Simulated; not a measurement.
# Run report: LuBi, single-point calculation

LuBi (P-6m2, 2 atoms in the cell), computed with DFT, r2SCAN, plane waves, PAW, no spin polarisation.

The structure was built on a prototype by a generator; it need not be a known phase.

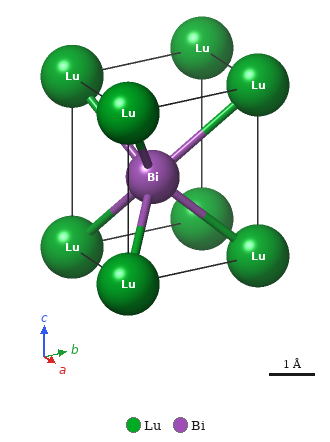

Figure 1. The input geometry (ball-and-stick view of the cell of the calculation, seen slightly off an axis). An atom can appear more than once, as a periodic image. Near neighbours in the periodic cell (some may lie outside the picture): Lu has 6 Bi at 3.15 Å; Bi has 6 Lu at 3.15 Å.

**Input**
```yaml
crystal:
  lattice:
    - [4.270079586506, 2.886750019774e-11, 0.0]
    - [-2.135039793278, 3.697997398081, 0.0]
    - [0.0, 0.0, 3.9080641784]
  atoms:
    - { symbol: Lu, position: [-2.775557561563e-17, 0.0, 0.0] }
    - { symbol: Bi, position: [0.6666666666667, 0.3333333333333, 0.5] }
basis:
  ecutwfc: 500
  ecutrho_ratio: 4
kpoints:
  mp_grid: { grid: [10, 10, 10], shift: [0.5, 0.5, 0.5] }
hamiltonian:
  xc: r2scan
scf:
  occupations: { method: gaussian, width: 0.05 }
output:
  forces: true
  stress: true
```

Run on 2 threads of Arm Neoverse V2, 24 GiB of memory available, shared host.

Launched with:
```bash
dft run input.yaml --threads 2 --pin off --max-ram 2662MiB --backend cpu --events-out ev --progress --plain --runs-dir out
```

**Log**
```
Warning: crystal.symmetry: narrowed to the stabiliser of the k-point mesh — unitary ops 12 → 4; excluded 8 operations that carry a point of the 10×10×10 mesh (shift [0.5, 0.5, 0.5]) off the mesh (the run samples exactly the mesh kpoints.mp_grid names, as under crystal.symmetry.detect: false, and its converged state has the mesh's symmetry, not the crystal's; ε∞, the Born charges and the force constants of a linear response (`dielectric:` by the response, `phonons.method: dfpt`) are averaged over those of the crystal's operations that the state keeps within a tolerance, where `mesh_tensors`, `unaveraged_element` or `gamma_mean_max_change_ev_ang2` stands beside them; a row that `dielectric.field_direction` solves alone is averaged likewise, with nothing beside; a Γ-centred mesh of equal divisions is mapped onto itself by every operation and keeps the whole group, as does a half-shifted one under kpoints.further_shifts: images)
Engine: dft, aarch64-unknown-linux-gnu
Pseudopotentials: kind: paw
Pseudopotential: Lu, paw, valence charge 25, recommended cutoff 500 eV (meta_gga), Lu.paw
Pseudopotential: Bi, paw, valence charge 15, recommended cutoff 500 eV (meta_gga), Bi.paw
Functional definition: r2SCAN
  parameter k0 = 0.174
  parameter k1 = 0.065
  parameter a1 = 4.9479
  exchange = r2scan_x(k0 = k0, k1 = k1, a1 = a1)
  correlation = r2scan_c
Crystal: 2 atoms, lattice volume = 61.711 Å³
Basis set: ecut = 500 eV, 1605 PW (Γ), exchange–correlation on 128×128×120 points (64 copies of the dense FFT grid, shifted against one another)
Bands: 24, of which v1, the nominal top of the filled ones, is band 20 counted from 1 (19 counted from 0)
Symmetry: 4 space group operations
k-points: 150 of 1000 (time reversal used)
Non-local potential: Lu, projectors of the file, l = 0: 3, l = 1: 2, l = 2: 2, l = 3: 3
Non-local potential: Bi, projectors of the file, l = 0: 2, l = 1: 2, l = 2: 2, l = 3: 2
PAW form: soft (Blöchl's): semilocal exchange-correlation on the pseudo side does not see the compensation charge
PAW frozen core: Lu, regenerated for the run's functional (the file was generated under x = pbe(κ = 0.804, μ = 0.2195149727645171), c = pbe(β = 0.06672455060314922))
PAW frozen core: Bi, regenerated for the run's functional (the file was generated under x = pbe(κ = 0.804, μ = 0.2195149727645171), c = pbe(β = 0.06672455060314922))
PAW one-centre angular grid: Lu, 974 points (default); XC on 160 Gauss nodes
PAW one-centre angular grid: Bi, 590 points (default); XC on 160 Gauss nodes
Initial density: superposition of atomic densities (neutral atoms: chi_scale 0, normalization atom), corrected by the library's trained network
Initial wavefunctions: pseudopotential atomic-orbital guess
Functional: x = r2scan, c = r2scan; τ floored in thin density (d = 2e-4 eV/Å³)
SCF iter   1: F=—  HF=-27156.113112 eV  |F-HF|=—  |Δ(HF+E_count)|=         —  Δρ=8.61e-3  dr2=6.58e-2  dr2_τ=1.22e-2  ethr=1.77e-3  ⟨swp⟩=5.1  Hψ=16565  notcnv=0
preconditioner: auto → Resta (q_TF=auto, 2.538 Å⁻¹)  ε∞=4.1  [insulator: Δε(μ)=0.368 eV  Ē_g=16.519 eV  σ=0.050 eV  W_gap=1.00  n_scr=20 (ndim 8)  ℏωp=29.1 eV  f_vac=0.003  D(μ)=0.00/eV (n_scr^D=0)  ε∞_Penn≈4.1]
SCF iter   2: F=—  HF=-27156.106425 eV  |F-HF|=—  |Δ(HF+E_count)|=   6.69e-3  Δρ=5.40e-3  dr2=2.75e-2  dr2_τ=2.21e-3  ethr=1.65e-4  ⟨swp⟩=3.0  Hψ=8978  notcnv=0
SCF iter   3: F=—  HF=-27156.103130 eV  |F-HF|=—  |Δ(HF+E_count)|=   3.30e-3  Δρ=3.14e-3  dr2=9.84e-3  dr2_τ=2.21e-4  ethr=6.87e-5  ⟨swp⟩=2.2  Hψ=6101  notcnv=0
SCF iter   4: F=—  HF=-27156.103156 eV  |F-HF|=—  |Δ(HF+E_count)|=   2.62e-5  Δρ=1.53e-3  dr2=2.54e-3  dr2_τ=6.97e-5  ethr=2.46e-5  ⟨swp⟩=2.0  Hψ=6615  notcnv=0
SCF iter   5: F=—  HF=-27156.103217 eV  |F-HF|=—  |Δ(HF+E_count)|=   6.08e-5  Δρ=4.57e-4  dr2=2.06e-4  dr2_τ=2.65e-6  ethr=6.36e-6  ⟨swp⟩=2.0  Hψ=5356  notcnv=0
SCF iter   6: F=—  HF=-27156.103311 eV  |F-HF|=—  |Δ(HF+E_count)|=   9.40e-5  Δρ=1.57e-4  dr2=1.99e-5  dr2_τ=7.17e-7  ethr=5.15e-7  ⟨swp⟩=2.0  Hψ=6375  notcnv=0
SCF iter   7: F=—  HF=-27156.103306 eV  |F-HF|=—  |Δ(HF+E_count)|=   4.31e-6  Δρ=5.06e-5  dr2=1.54e-6  dr2_τ=3.53e-7  ethr=4.96e-8  ⟨swp⟩=2.0  Hψ=6600  notcnv=0
SCF iter   8: F=—  HF=-27156.103306 eV  |F-HF|=—  |Δ(HF+E_count)|=   4.97e-7  Δρ=1.72e-5  dr2=2.42e-7  dr2_τ=1.81e-8  ethr=3.85e-9  ⟨swp⟩=2.1  Hψ=6617  notcnv=0
SCF iter   9: F=-27156.103306 eV  HF=-27156.103306 eV  |F-HF|=2.89e-9  |Δ(HF+E_count)|=   9.39e-8  Δρ=5.48e-6  dr2=1.39e-8  dr2_τ=1.31e-9  ethr=2.50e-10  ⟨swp⟩=6.0  Hψ=18034  notcnv=0
SCF 1 converged in 9 iterations: F = -27156.103306 eV  dr2 = 1.39e-8
  greatest PAW one-centre occupation: 0.996 electrons in one spin orbital (limit 2), on the Lu atom at site 0 (counted from 0), in its partial waves of l = 0
```

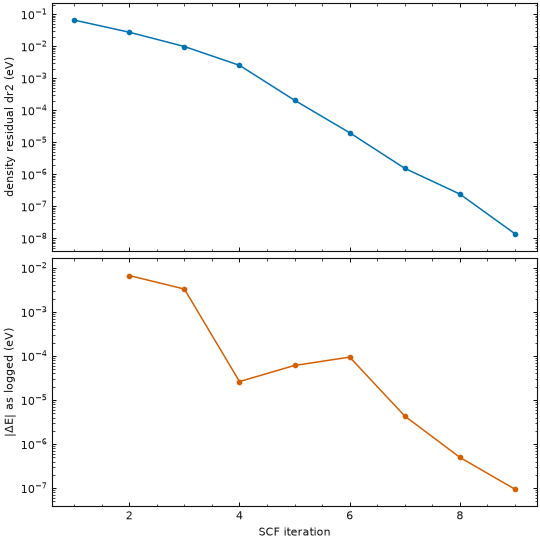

Figure 2. Convergence of the self-consistent field: density residual dr2 and size of the energy change against the SCF iteration. The residual falls at every step.

```
SCF converged after 9 iterations
Free energy (F): -27156.103306 eV
Harris-Foulkes:  -27156.103306 eV  (|F-HF|=2.89e-9)
Internal energy: -27156.103306 eV  (E = F + TS)
E sigma→0 (E₀):  -27156.103306 eV
Fermi energy:    12.220989 eV
--- Per-component energies (eV) ---
  E_band       = -144.000282
  E_kinetic    = 721.638282
  E_local      = -8756.551801  (includes V_loc(G=0)·N_el)
  E_nonlocal   = 1128.778351
  E_hartree    = 3557.971266
  E_xc         = -354.504830
  E_vxc        = -447.388073  (∫ρ·V_xc dr)
  E_paw        = -18072.939728  (= ΣΔE_a)
  E_vpaw       = 66.975450  (= ΣTr[D̂ρ^β])
  E_aug_tail   = -0.000264  (compensation charges beyond the density's cutoff)
  E_vtau       = 26.611573  (kinetic-family band-sum trace: ∫τ·v_τ [+ j·A + Jᵃ·Aᵃ] dr)
  E_ewald      = -5382.047652
  E_core_change = 1.553070  (= ΣΔE_core)
  E_smearing   = -0.000000  (= −TS)
  E_closure    = -0.000000  (closes the sum)
  Σ components = -27156.103306   (vs F -27156.103306, Δ=0.00e0)
--- Forces (eV/Å), atoms counted from 1 ---
  atom   1  Lu     0.00030829    -0.00017799    -0.00000000
  atom   2  Bi    -0.00030823     0.00017796    -0.00000000
  max |Σ_I F_I| component: 6.28e-8 eV/Å
--- Stress (GPa, compression-positive) ---
       -0.102588       0.012705       0.000000
        0.012705      -0.087917      -0.000000
        0.000000      -0.000000       0.190300
  P = ⅓ Tr σ = -0.0001 GPa (-0.001 kbar)
```

**Key numbers**

- outcome: converged
- space group (tolerance 0.01 Å): P-6m2 (187)
- electrons treated: 40
- free energy: −27156.1033 eV
- Fermi energy: 12.221 eV
- pressure: 0.00 GPa
- largest force (length of the vector): under 0.001 eV/Å
- wall time: 34 s (CPU time 67 s)
- peak memory: 0.65 GiB

**Notes**

Settings chosen away from the usual ones: kpoints.mp_grid.shift = [0.5, 0.5, 0.5]. The program warns: the k-point mesh lowers the symmetry that the run can use. Spin–orbit coupling is left out, which matters for Bi.
